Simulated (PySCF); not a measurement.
NMR shielding calculation of C3H12N2Si2

The run: NMR shielding calculation of C3H12N2Si2. Method and program: GIAO LDA/IGLO-II NMR shielding, non-relativistic, gas phase (PySCF 2.14.0).

The geometry comes from this level: GFN2-xTB. It belongs to a series of runs on one base structure; here: LDA/IGLO-II; level_shift 0.1. Figures and captions count atoms from 1; the log counts them from 0 in places.

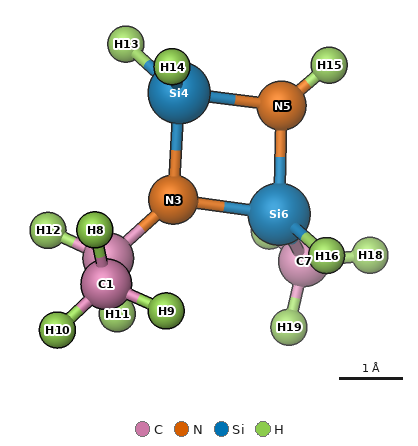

Figure 1. The structure as given in the input (ball-and-stick view, seen at a tilt; atoms are numbered from 1 in the order of the input).

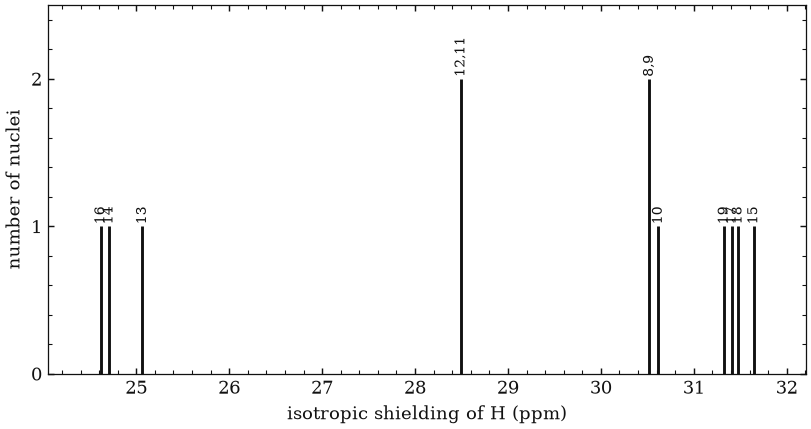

Figure 2. Isotropic shieldings of the hydrogen nuclei in this fixed geometry, labelled by atom number; shielding grows to the right, so chemical shift grows to the left. The least shielded is H16 (24.6 ppm), the most shielded H15 (31.6 ppm).

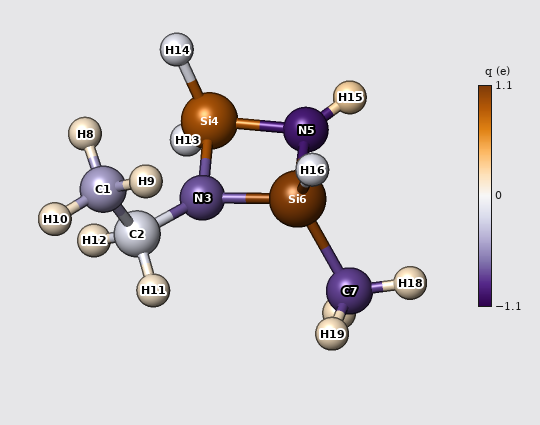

Figure 3. IAO charges, as the colour of each atom (ball-and-stick view, seen at a tilt; atoms are numbered from 1 in the order of the input). By element: C −0.79 to −0.17, N −0.94 to −0.74, Si +0.92 to +1.07 and H −0.15 to +0.27 e.

The input and output of the run follow.

**Input**
```
{"job": {"kind": "nmr", "xc": "LDA", "basis": "IGLO-II", "pop": true, "scf": {"level_shift": 0.1}}, "charge": 0, "multiplicity": 1}
C     -2.176277    -0.782352    -1.094746
C     -1.215344     0.406008    -1.040437
N     -0.330610     0.350763     0.084422
Si    -0.605605     0.728846     1.762083
N      0.987069     0.062497     1.959582
Si     1.180071    -0.494966     0.318868
C      2.656408     0.187657    -0.641297
H     -2.800812    -0.789722    -0.204933
H     -1.610074    -1.709871    -1.125778
H     -2.811856    -0.721482    -1.975251
H     -0.619349     0.428874    -1.959600
H     -1.797325     1.333876    -0.990753
H     -0.719264     2.163802     2.007999
H     -1.652128    -0.042582     2.433389
H      1.521584    -0.118995     2.787340
H      1.094732    -1.956783     0.191800
H      2.729201     1.266438    -0.551271
H      3.581189    -0.244256    -0.273708
H      2.578585    -0.058500    -1.695169
```

The first line tells a small driver script what to run in PySCF; the rest is the geometry in Å.

Launch command:
```bash
OMP_NUM_THREADS=1 python <driver script> task.json out
```

**What the program printed**
```
final grid: 143928 points
cycle   1  E = -805.6579254211  dE =  5.174e-01  |g| = 9.034e-01  |ddm| = 3.281e+00
cycle   2  E = -805.4270516953  dE =  2.309e-01  |g| = 1.366e+00  |ddm| = 1.675e+00
cycle   3  E = -805.8185639967  dE = -3.915e-01  |g| = 1.801e-01  |ddm| = 8.865e-01
cycle   4  E = -805.8257212215  dE = -7.157e-03  |g| = 7.248e-02  |ddm| = 1.803e-01
cycle   5  E = -805.8268163519  dE = -1.095e-03  |g| = 1.217e-02  |ddm| = 5.166e-02
cycle   6  E = -805.8268351271  dE = -1.878e-05  |g| = 8.431e-03  |ddm| = 1.320e-02
cycle   7  E = -805.8268483331  dE = -1.321e-05  |g| = 2.024e-03  |ddm| = 4.934e-03
cycle   8  E = -805.8268492260  dE = -8.929e-07  |g| = 5.361e-04  |ddm| = 1.725e-03
cycle   9  E = -805.8268492894  dE = -6.339e-08  |g| = 1.177e-04  |ddm| = 5.020e-04
cycle  10  E = -805.8268492922  dE = -2.883e-09  |g| = 3.612e-05  |ddm| = 1.181e-04
cycle  11  E = -805.8268492925  dE = -3.033e-10  |g| = 1.246e-05  |ddm| = 3.933e-05
level shift removed, Fock matrix diagonalised once more
converged SCF energy = -805.8268492925

GIAO shielding tensors (ppm)
atom      isotropic    diamagn.    paramagn.     s11        s22        s33       span
  0 C      161.522     244.288     -82.766    142.349    157.486    184.731     42.381
  1 C      140.951     237.793     -96.841    116.494    139.807    166.553     50.059
  2 N      197.875     321.433    -123.557    162.374    193.828    237.425     75.051
  3 Si     338.518     883.952    -545.435    304.437    326.209    384.907     80.470
  4 N      239.768     321.962     -82.195    204.600    238.688    276.015     71.414
  5 Si     317.426     883.293    -565.867    256.970    341.252    354.055     97.085
  6 C      179.751     248.438     -68.687    167.727    174.659    196.868     29.142
  7 H       30.498      30.322       0.176     27.000     29.397     35.097      8.097
  8 H       30.543      30.443       0.100     27.027     29.950     34.651      7.624
  9 H       30.616      29.149       1.467     26.576     27.608     37.664     11.088
 10 H       28.514      30.794      -2.280     22.649     29.705     33.188     10.539
 11 H       28.468      30.122      -1.654     22.916     28.661     33.827     10.911
 12 H       25.064      30.084      -5.020     21.972     22.578     30.642      8.670
 13 H       24.704      30.242      -5.538     21.883     22.961     29.267      7.384
 14 H       31.643      31.256       0.386     24.688     26.886     43.355     18.667
 15 H       24.616      30.674      -6.059     21.565     23.297     28.985      7.420
 16 H       31.409      30.546       0.863     27.767     29.304     37.156      9.390
 17 H       31.474      29.142       2.332     28.040     28.729     37.653      9.613
 18 H       31.324      30.702       0.621     27.475     29.539     36.957      9.482
```

**Key numbers**

```json
{"quantity": "outcome", "value": "converged"}
{"quantity": "total energy", "value": "−805.826849 hartree"}
{"quantity": "HOMO", "value": "−5.16 eV"}
{"quantity": "LUMO", "value": "−1.14 eV"}
{"quantity": "dipole moment", "value": "0.52 D"}
{"quantity": "isotropic shielding, C", "value": "141.0 to 179.8 ppm"}
{"quantity": "isotropic shielding, N", "value": "197.9 to 239.8 ppm"}
{"quantity": "isotropic shielding, Si", "value": "317.4 to 338.5 ppm"}
{"quantity": "isotropic shielding, H", "value": "24.6 to 31.6 ppm"}
{"quantity": "hardware", "value": "1 CPU thread, shared host"}
{"quantity": "wall time", "value": "44 s"}
{"quantity": "peak memory", "value": "0.85 GiB"}
```

**Remarks**

Settings chosen away from the usual ones: LDA/IGLO-II; level_shift 0.1.

Hardware: one thread of Arm Neoverse V1. The machine was shared with other jobs.
